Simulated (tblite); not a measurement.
**Geometry relaxation of C₂H₄F₂O₂ (part 3 of 3)**

Continued. System: C₂H₄F₂O₂, SMILES OCC(O)(F)F. Method: IPEA1-xTB, R-SCC (tblite 0.8.0). The geometry comes from this level: GFN2-xTB.

Geometry of the input (Å):
```
O  -0.9016  -1.4895  -0.3469
C  -0.1096  -0.7916  0.5597
C  0.1096  0.6629  0.1288
O  0.5133  0.7281  -1.1495
F  -1.0124  1.4186  0.3149
F  1.0292  1.2528  0.9570
H  -0.5301  -1.3874  -1.2325
H  0.8875  -1.2409  0.6743
H  -0.6267  -0.7996  1.5211
H  0.6407  1.6465  -1.4270
```

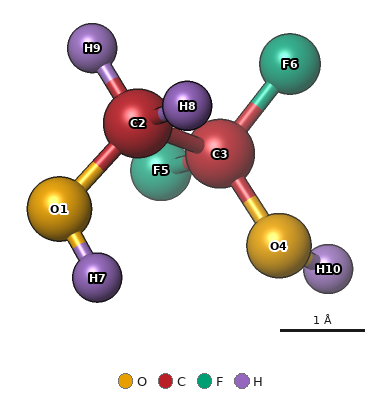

The geometry at step 49 of the log (ball-and-stick view, seen at a tilt; atoms are numbered from 1 in the order of the input).

Trajectory as extended XYZ, continued
```
10
Properties=species:S:1:pos:R:3:forces:R:3 step=42 energy=-745.29538
O    -0.9966   -1.4192   -0.2923    0.0054   0.0092   0.0061
C    -0.0760   -0.7879    0.5440    0.0159   0.0091   0.0068
C     0.1189    0.6704    0.1279    0.0096  -0.0014  -0.0049
O     0.6394    0.7398   -1.1078    0.0053  -0.0008  -0.0221
F    -1.0932    1.3216    0.1932   -0.0105   0.0010  -0.0062
F     0.9146    1.3304    1.0464   -0.0001   0.0000   0.0143
H    -0.6581   -1.4361   -1.1985   -0.0121   0.0097  -0.0052
H     0.9103   -1.2714    0.5395    0.0137  -0.0140   0.0100
H    -0.4817   -0.8021    1.5555   -0.0187  -0.0140   0.0055
H     0.7224    1.6547   -1.4078   -0.0086   0.0012  -0.0043
10
Properties=species:S:1:pos:R:3:forces:R:3 step=43 energy=-745.29544
O    -0.9979   -1.4182   -0.2901    0.0013   0.0015   0.0020
C    -0.0745   -0.7879    0.5439    0.0031   0.0000   0.0064
C     0.1187    0.6706    0.1278    0.0092   0.0011  -0.0068
O     0.6427    0.7398   -1.1066    0.0042   0.0037  -0.0131
F    -1.0949    1.3200    0.1891   -0.0020  -0.0088  -0.0067
F     0.9101    1.3320    1.0487    0.0060   0.0052   0.0096
H    -0.6628   -1.4351   -1.1975   -0.0089   0.0124  -0.0004
H     0.9116   -1.2721    0.5360    0.0080  -0.0060   0.0112
H    -0.4779   -0.8035    1.5565   -0.0112  -0.0089  -0.0014
H     0.7250    1.6544   -1.4076   -0.0097  -0.0002  -0.0009
10
Properties=species:S:1:pos:R:3:forces:R:3 step=44 energy=-745.29548
O    -0.9963   -1.4182   -0.2906   -0.0127  -0.0080  -0.0013
C    -0.0742   -0.7879    0.5445   -0.0013  -0.0007  -0.0021
C     0.1187    0.6706    0.1279    0.0042  -0.0054   0.0034
O     0.6410    0.7389   -1.1072    0.0107   0.0022  -0.0143
F    -1.0946    1.3207    0.1902   -0.0050  -0.0119  -0.0072
F     0.9107    1.3316    1.0480    0.0159   0.0122   0.0107
H    -0.6621   -1.4325   -1.1983   -0.0035   0.0129  -0.0039
H     0.9120   -1.2721    0.5380    0.0092  -0.0016   0.0113
H    -0.4796   -0.8045    1.5562   -0.0069  -0.0019   0.0040
H     0.7244    1.6533   -1.4087   -0.0107   0.0023  -0.0006
10
Properties=species:S:1:pos:R:3:forces:R:3 step=45 energy=-745.29553
O    -0.9950   -1.4181   -0.2916   -0.0109  -0.0097  -0.0028
C    -0.0741   -0.7878    0.5451   -0.0058  -0.0078  -0.0023
C     0.1189    0.6705    0.1281    0.0022  -0.0055   0.0046
O     0.6393    0.7380   -1.1080    0.0101   0.0039   0.0015
F    -1.0943    1.3211    0.1918    0.0030  -0.0142  -0.0076
F     0.9122    1.3314    1.0473    0.0128   0.0105   0.0000
H    -0.6608   -1.4301   -1.1994   -0.0021   0.0127  -0.0013
H     0.9122   -1.2722    0.5404    0.0030   0.0026   0.0089
H    -0.4817   -0.8052    1.5561   -0.0012   0.0039  -0.0001
H     0.7232    1.6522   -1.4098   -0.0111   0.0035  -0.0009
10
Properties=species:S:1:pos:R:3:forces:R:3 step=46 energy=-745.29557
O    -0.9931   -1.4185   -0.2933   -0.0044  -0.0074  -0.0021
C    -0.0744   -0.7878    0.5458   -0.0056  -0.0102  -0.0018
C     0.1192    0.6704    0.1285    0.0014  -0.0054   0.0040
O     0.6367    0.7368   -1.1090    0.0105   0.0032   0.0130
F    -1.0936    1.3219    0.1944    0.0078  -0.0129  -0.0063
F     0.9151    1.3309    1.0460    0.0057   0.0054  -0.0093
H    -0.6583   -1.4267   -1.2009   -0.0024   0.0110   0.0002
H     0.9122   -1.2718    0.5441   -0.0030   0.0031   0.0051
H    -0.4849   -0.8058    1.5557    0.0016   0.0083  -0.0021
H     0.7210    1.6507   -1.4114   -0.0117   0.0050  -0.0006
10
Properties=species:S:1:pos:R:3:forces:R:3 step=47 energy=-745.29560
O    -0.9922   -1.4187   -0.2941    0.0036  -0.0042  -0.0003
C    -0.0745   -0.7881    0.5463   -0.0030  -0.0076  -0.0004
C     0.1193    0.6701    0.1289    0.0027  -0.0042   0.0008
O     0.6359    0.7359   -1.1093    0.0106   0.0015   0.0174
F    -1.0933    1.3218    0.1952    0.0096  -0.0109  -0.0036
F     0.9163    1.3311    1.0455   -0.0022  -0.0005  -0.0145
H    -0.6575   -1.4237   -1.2018   -0.0033   0.0092   0.0010
H     0.9125   -1.2715    0.5460   -0.0083   0.0013   0.0019
H    -0.4863   -0.8064    1.5557    0.0024   0.0103  -0.0033
H     0.7198    1.6496   -1.4125   -0.0121   0.0051   0.0011
10
Properties=species:S:1:pos:R:3:forces:R:3 step=48 energy=-745.29566
O    -0.9919   -1.4190   -0.2941    0.0135  -0.0001   0.0019
C    -0.0743   -0.7887    0.5468    0.0012   0.0006   0.0014
C     0.1196    0.6697    0.1293    0.0050  -0.0021  -0.0047
O     0.6367    0.7351   -1.1088    0.0109  -0.0020   0.0153
F    -1.0933    1.3206    0.1941    0.0082  -0.0072   0.0014
F     0.9162    1.3321    1.0455   -0.0114  -0.0083  -0.0158
H    -0.6586   -1.4195   -1.2024   -0.0041   0.0068   0.0008
H     0.9132   -1.2713    0.5471   -0.0141  -0.0029  -0.0018
H    -0.4864   -0.8074    1.5560    0.0030   0.0121  -0.0034
H     0.7188    1.6485   -1.4135   -0.0122   0.0033   0.0048
10
Properties=species:S:1:pos:R:3:forces:R:3 step=49 energy=-745.29572
O    -0.9924   -1.4192   -0.2929    0.0189   0.0023   0.0033
C    -0.0736   -0.7893    0.5471    0.0043   0.0091   0.0019
C     0.1199    0.6692    0.1294    0.0057  -0.0002  -0.0090
O     0.6398    0.7348   -1.1076    0.0099  -0.0051   0.0063
F    -1.0938    1.3183    0.1909    0.0037  -0.0033   0.0055
F     0.9142    1.3337    1.0463   -0.0159  -0.0132  -0.0105
H    -0.6621   -1.4156   -1.2023   -0.0034   0.0050  -0.0005
H     0.9142   -1.2716    0.5464   -0.0162  -0.0076  -0.0036
H    -0.4848   -0.8083    1.5566    0.0041   0.0133  -0.0019
H     0.7185    1.6480   -1.4138   -0.0111  -0.0003   0.0085
10
Properties=species:S:1:pos:R:3:forces:R:3 step=50 energy=-745.29577
O    -0.9933   -1.4193   -0.2909    0.0167   0.0024   0.0023
C    -0.0725   -0.7899    0.5472    0.0053   0.0132   0.0011
C     0.1205    0.6687    0.1292    0.0043   0.0006  -0.0100
O     0.6442    0.7349   -1.1060    0.0057  -0.0062  -0.0043
F    -1.0945    1.3154    0.1864   -0.0018   0.0003   0.0061
F     0.9108    1.3356    1.0475   -0.0140  -0.0137  -0.0005
H    -0.6670   -1.4123   -1.2017   -0.0009   0.0043  -0.0016
H     0.9150   -1.2723    0.5444   -0.0127  -0.0108  -0.0030
H    -0.4819   -0.8089    1.5574    0.0056   0.0140   0.0001
H     0.7187    1.6482   -1.4135   -0.0082  -0.0040   0.0099
10
Properties=species:S:1:pos:R:3:forces:R:3 step=51 energy=-745.29581
O    -0.9940   -1.4193   -0.2892    0.0080   0.0005  -0.0002
C    -0.0715   -0.7901    0.5471    0.0042   0.0097  -0.0004
C     0.1209    0.6683    0.1288    0.0008  -0.0004  -0.0066
O     0.6480    0.7352   -1.1050   -0.0002  -0.0048  -0.0097
F    -1.0953    1.3129    0.1829   -0.0044   0.0022   0.0022
F     0.9076    1.3369    1.0486   -0.0073  -0.0101   0.0081
H    -0.6711   -1.4103   -1.2011    0.0022   0.0046  -0.0017
H     0.9155   -1.2732    0.5425   -0.0053  -0.0109  -0.0009
H    -0.4794   -0.8089    1.5580    0.0065   0.0139   0.0017
H     0.7190    1.6486   -1.4127   -0.0046  -0.0047   0.0074
10
Properties=species:S:1:pos:R:3:forces:R:3 step=52 energy=-745.29584
O    -0.9941   -1.4194   -0.2883   -0.0006  -0.0011  -0.0020
C    -0.0709   -0.7900    0.5471    0.0020   0.0019  -0.0012
C     0.1212    0.6681    0.1284   -0.0021  -0.0017  -0.0016
O     0.6498    0.7352   -1.1046   -0.0046  -0.0025  -0.0087
F    -1.0957    1.3116    0.1813   -0.0042   0.0027  -0.0027
F     0.9060    1.3373    1.0491   -0.0009  -0.0059   0.0112
H    -0.6730   -1.4091   -1.2008    0.0044   0.0050  -0.0009
H     0.9156   -1.2739    0.5417    0.0019  -0.0087   0.0008
H    -0.4780   -0.8084    1.5582    0.0059   0.0128   0.0023
H     0.7192    1.6488   -1.4122   -0.0017  -0.0024   0.0027
10
Properties=species:S:1:pos:R:3:forces:R:3 step=53 energy=-745.29585
O    -0.9937   -1.4196   -0.2882   -0.0056  -0.0016  -0.0023
C    -0.0707   -0.7900    0.5472    0.0002  -0.0052  -0.0012
C     0.1213    0.6679    0.1282   -0.0033  -0.0028   0.0019
O     0.6500    0.7350   -1.1047   -0.0066   0.0003  -0.0046
F    -1.0958    1.3112    0.1812   -0.0025   0.0024  -0.0059
F     0.9056    1.3371    1.0492    0.0026  -0.0029   0.0098
H    -0.6733   -1.4080   -1.2010    0.0051   0.0047   0.0001
H     0.9155   -1.2744    0.5420    0.0059  -0.0057   0.0013
H    -0.4778   -0.8078    1.5583    0.0041   0.0106   0.0022
H     0.7189    1.6486   -1.4120    0.0001   0.0001  -0.0014
10
Properties=species:S:1:pos:R:3:forces:R:3 step=54 energy=-745.29587
O    -0.9930   -1.4198   -0.2887   -0.0074  -0.0014  -0.0020
C    -0.0706   -0.7900    0.5473   -0.0006  -0.0086  -0.0002
C     0.1214    0.6676    0.1281   -0.0031  -0.0030   0.0034
O     0.6493    0.7345   -1.1051   -0.0064   0.0030   0.0011
F    -1.0957    1.3112    0.1817    0.0001   0.0013  -0.0066
F     0.9061    1.3366    1.0490    0.0031  -0.0016   0.0050
H    -0.6726   -1.4065   -1.2015    0.0045   0.0037   0.0014
H     0.9153   -1.2748    0.5430    0.0066  -0.0024   0.0010
H    -0.4782   -0.8071    1.5583    0.0018   0.0067   0.0016
H     0.7181    1.6482   -1.4122    0.0013   0.0023  -0.0046
10
Properties=species:S:1:pos:R:3:forces:R:3 step=55 energy=-745.29588
O    -0.9924   -1.4200   -0.2893   -0.0047  -0.0003  -0.0003
C    -0.0707   -0.7901    0.5475   -0.0011  -0.0073   0.0003
C     0.1214    0.6674    0.1282   -0.0017  -0.0018   0.0024
O     0.6485    0.7341   -1.1054   -0.0037   0.0037   0.0036
F    -1.0955    1.3114    0.1822    0.0013   0.0000  -0.0043
F     0.9067    1.3360    1.0489    0.0014  -0.0016   0.0005
H    -0.6717   -1.4051   -1.2019    0.0030   0.0022   0.0020
H     0.9153   -1.2750    0.5442    0.0040  -0.0002   0.0001
H    -0.4788   -0.8064    1.5582    0.0000   0.0024   0.0009
H     0.7172    1.6478   -1.4126    0.0015   0.0028  -0.0052
10
Properties=species:S:1:pos:R:3:forces:R:3 step=56 energy=-745.29588
O    -0.9922   -1.4202   -0.2894   -0.0014   0.0003   0.0006
C    -0.0707   -0.7903    0.5476   -0.0007  -0.0030   0.0006
C     0.1213    0.6673    0.1283   -0.0001  -0.0005   0.0003
O     0.6483    0.7340   -1.1055   -0.0009   0.0026   0.0024
F    -1.0954    1.3115    0.1821    0.0008  -0.0008  -0.0012
F     0.9069    1.3358    1.0490   -0.0004  -0.0021  -0.0011
H    -0.6715   -1.4043   -1.2020    0.0016   0.0011   0.0019
H     0.9155   -1.2751    0.5445    0.0004   0.0006  -0.0004
H    -0.4790   -0.8062    1.5583   -0.0005  -0.0002   0.0005
H     0.7168    1.6476   -1.4128    0.0011   0.0020  -0.0037
```

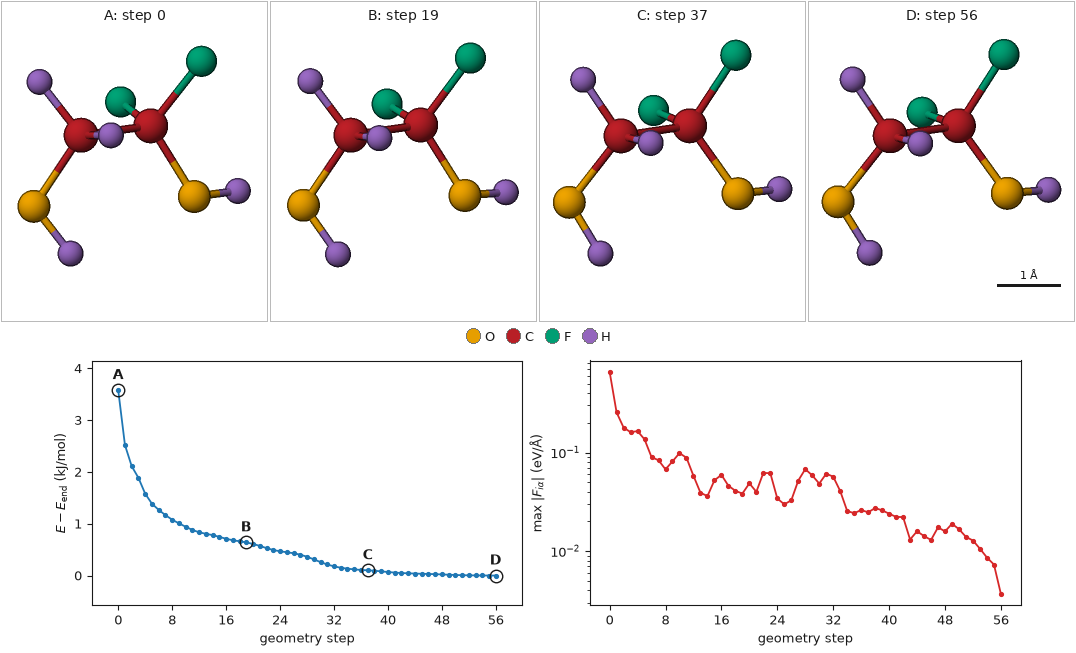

Frames of the relaxation (ball-and-stick view, seen at a tilt) above the curves, on which the letters mark them (steps are counted from 0).

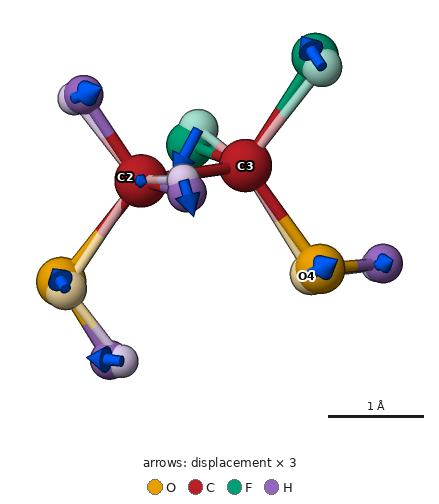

Start (faint) and end (solid) with the displacements as blue arrows, magnified 3 times (ball-and-stick view, seen at a tilt). The two geometries are laid on each other by the best rigid fit. Over 56 geometry steps the energy falls by 3.58 kJ/mol. Largest force component: 0.66 eV/Å at the start, 0.0037 eV/Å at the end. The largest move after the best rigid fit is that of F5, 0.19 Å. Largest moves by element: F 0.19 Å, H 0.15 Å, O 0.14 Å, C 0.04 Å. Among the contacts that change: C3–F5 1.366 → 1.378 Å. Among the angles that change: C2–C3–F5 111.7° → 108.9°. (Atoms are counted from 1 in the order of the input.)

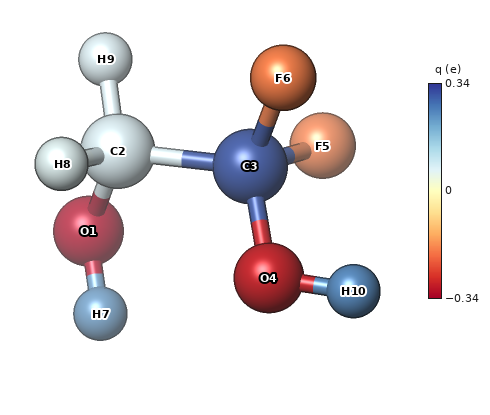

Mulliken charges, as the colour of each atom (ball-and-stick view, seen at a tilt; atoms are numbered from 1 in the order of the input). By element: O −0.32 to −0.29, C +0.07 to +0.30, F −0.18 and H +0.06 to +0.24 e.

Key numbers

| quantity | value |
| --- | --- |
| outcome | converged |
| total energy | −27.389119 hartree |
| largest force | 0.004 eV/Å |
| dipole moment | 2.68 D |
| wall time | 1.9 s |
| peak memory | 0.11 GiB |

Settings noted for this run: fmax.

Hardware: one thread of Intel Xeon at 2.5 GHz (Skylake/Cascade Lake). The host was shared with other jobs.
